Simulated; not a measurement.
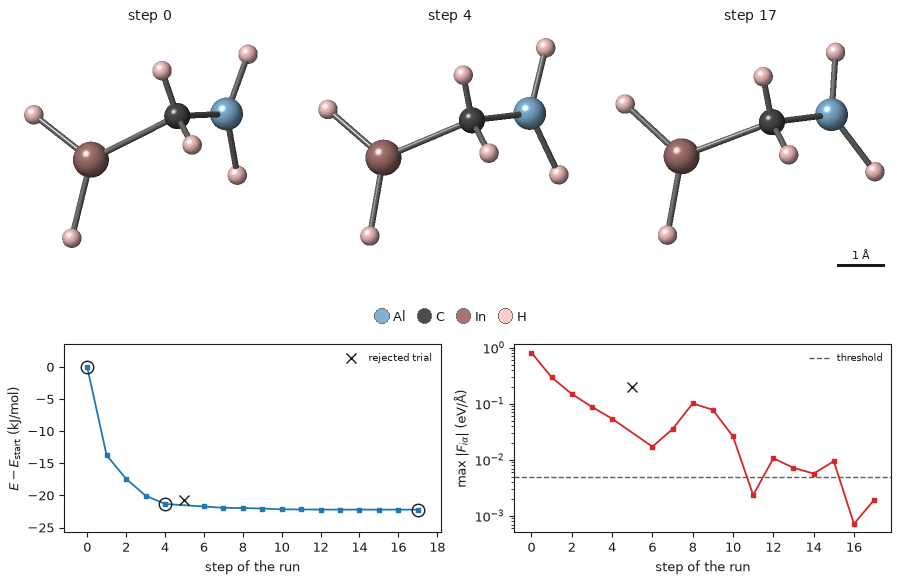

Frames of a relaxation of CH6AlIn, marked on the history of the run. A ball-and-stick model, seen from a free direction.

The start comes from GFN2-xTB.

Computed with RKS PBE0-D4/def2-TZVP. (force threshold 0.005 eV/Å; at most 150 steps)

Question: What happens along the run?

Answer: After 16 accepted moves (17 points after the start) the energy has fallen by 22.2 kJ/mol. The largest force component goes from 0.81 to 0.0019 eV/Å. The line search rejected the trial step at point 5 of the run, counted from 0. The forces were under the threshold at step 11 (counted from 0), but the run went on from there. The largest move after the best rigid fit is that of an H atom, 0.92 Å. By element the largest moves are H 0.92 Å, C 0.29 Å, In 0.22 Å, Al 0.11 Å. Some distances before and after: C–In 2.248 → 2.157 Å, Al–H 1.548 → 1.590 Å, Al–C 1.965 → 1.929 Å, H–In 1.743 → 1.726 Å. Among the angles between lasting bonds that change: Al–C–In 98.3° → 115.9°, H–In–H 111.5° → 121.7°, Al–C–H 120.2° → 110.2°. Among other motions, torsion angles change about Al–C by about 30°. The run took roughly 90 core-seconds on a shared host. From step 0 to 4: an H atom moves most (0.49 Å), energy −21.3 kJ/mol. From step 4 to 17: an H atom moves most (0.42 Å), energy −0.88 kJ/mol.

Hardware: 2 threads of AMD EPYC 7R13. The machine was shared with other jobs. The program was a development build.
